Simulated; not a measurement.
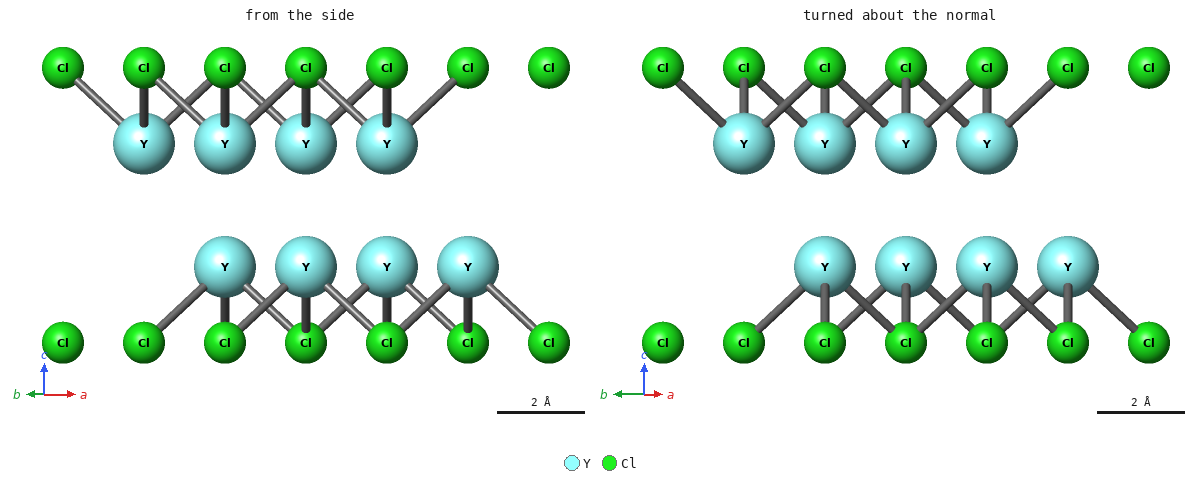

A ball-and-stick picture of a periodic slab, seen from the side and turned about the normal. The surface normal points up in side views; the vacuum is left out. 2×2 cells are drawn in the plane, with atoms at the edges repeated.

The cell holds 2 Y, 2 Cl.

Name the terminations.

Answer. The top face ends in Cl, the bottom face in Cl. The two faces are alike.

Give the thickness from the bottom atom to the top atom.

Answer. About 6 Å from the lowest to the highest atom.

What layers make up the slab, from top to bottom?

Answer. Four planes: Cl / Y / Y / Cl.

How is it built?

Answer. The coordination shell of Y holds three Cl in a trigonal pyramidal arrangement at about 2.8 Å. Each Cl has three Y in a trigonal pyramidal arrangement at about 2.8 Å. The contacts within bonding distance build YCl layers parallel to the surface.

Starting structure: a structure type filled with these elements by a generator (whether the compound takes this form wasn't checked). The picture shows the end point of a geometry optimisation with DFT PBE, scalar-relativistic, plane waves, PAW.

The PBE cell relaxation behind this (4 atoms in its input) needed 1.7 min on one thread of Intel Xeon Platinum 8259CL (Skylake/Cascade Lake), with a peak memory of 0.71 GiB. The command was `dft run input.yaml --threads 1 --pin off --max-ram 2048MiB --backend cpu --events-out ev --progress --plain --runs-dir out`. The host was shared, and the program was a development build.
